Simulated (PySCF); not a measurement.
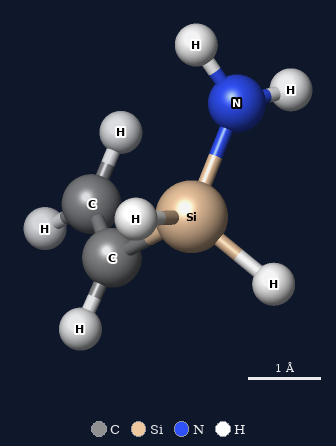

Figure 1. The structure (ball-and-stick view, seen at a tilt).

Run report: C$_{2}$H$_{7}$NSi, single-point calculation

The run: single-point calculation of C$_{2}$H$_{7}$NSi, SMILES C=C[SiH2]N. Method and program: PBE/cc-pVDZ, RKS (PySCF 2.14.0).

The geometry comes from this level: PBE0-D4/def2-TZVP.

## Input file (job.py)
```python
from pyscf import gto, dft

system = gto.M(
    atom=[
    ('C', (-0.676100, 1.337000, -0.945000)),
    ('C', (0.089300, 1.208600, 0.135100)),
    ('Si', (0.596500, -0.444500, 0.832600)),
    ('N', (0.002900, -1.803700, -0.028600)),
    ('H', (-0.967100, 2.304600, -1.344700)),
    ('H', (-1.046800, 0.465600, -1.479100)),
    ('H', (0.433000, 2.116700, 0.631600)),
    ('H', (0.099500, -0.536600, 2.232600)),
    ('H', (2.083200, -0.516700, 0.836000)),
    ('H', (0.404900, -2.086000, -0.906300)),
    ('H', (-0.953800, -2.102100, 0.056300)),
],
    max_memory=1860,
    charge=0,
    verbose=3,
    basis='cc-pvdz',
)

mf = dft.RKS(system, xc='pbe')
mf.grids.level = 5
mf.conv_tol = 1e-10
mf.kernel()
if not mf.converged:
    mf = mf.newton().run(mf.mo_coeff, mf.mo_occ)

e_final = mf.e_tot
print('Final energy', e_final)
```

Launched with:
```bash
OMP_NUM_THREADS=1 python job.py
```

## What the program printed
```
converged SCF energy = -424.322507617612
Final energy -424.32250761761196
```

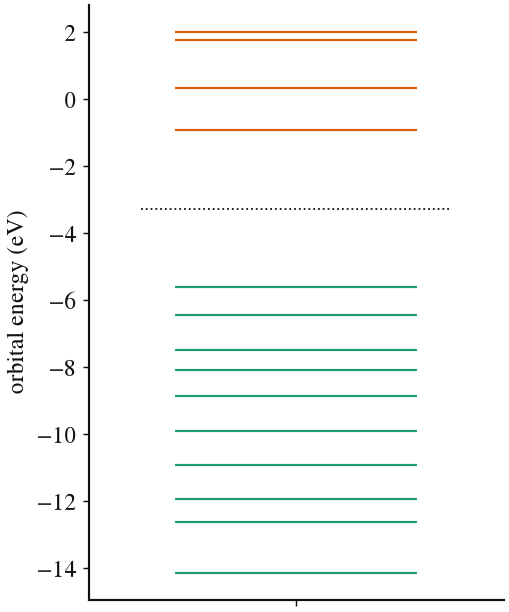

Figure 2. Orbital energies near the frontier; the dotted line parts filled from empty levels, and levels within 0.02 eV of each other stand side by side. Highest filled −5.61 eV, lowest empty −0.93 eV, 4.68 eV apart.

## Key numbers

```csv
quantity,value
outcome,converged
total energy,−424.322508 hartree
basis functions,95
HOMO,−5.61 eV
LUMO,−0.93 eV
dipole moment,1.40 D
hardware,"1 thread of Arm Neoverse V1, 112 GiB of memory available, shared host"
wall time,27 s
peak memory,0.48 GiB
```
